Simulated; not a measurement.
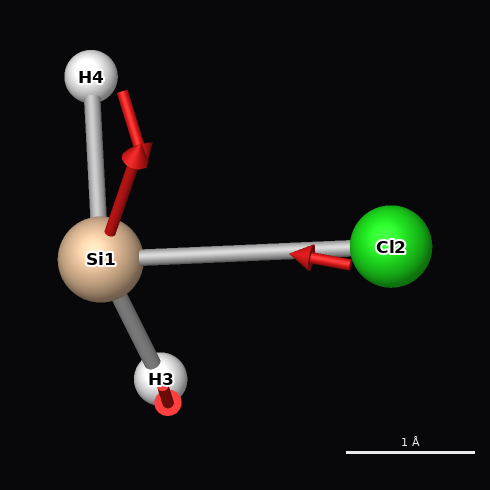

Arrows show the forces on the atoms, 0.6 Å of arrow for 1 eV/Å; forces under a tenth of the largest aren't drawn. Charge −1, singlet. Level of theory: SPW92 (LDA)/def2-TZVPPD.

Q: On which atom is the force largest, and how large is it?

A: On Si1: 1.66 eV/Å.

Q: Along which bond is the force strongest?

A: Si1–H3, now 1.476 Å: the forces push its atoms apart, so a first step downhill lengthens it.

List the force components in the frame of the picture (x right, y up, z towards the viewer), in eV/Å.

```csv
atom,Fx,Fy,Fz
Si1,0.40,1.16,1.12
Cl2,−0.81,0.15,−0.16
H3,0.10,−0.31,−1.10
H4,0.31,−1.01,0.14
```

Run time: the run behind this (4 atoms in its input) took 0.4 s on 4 threads (processor not recorded). The program was a development build.
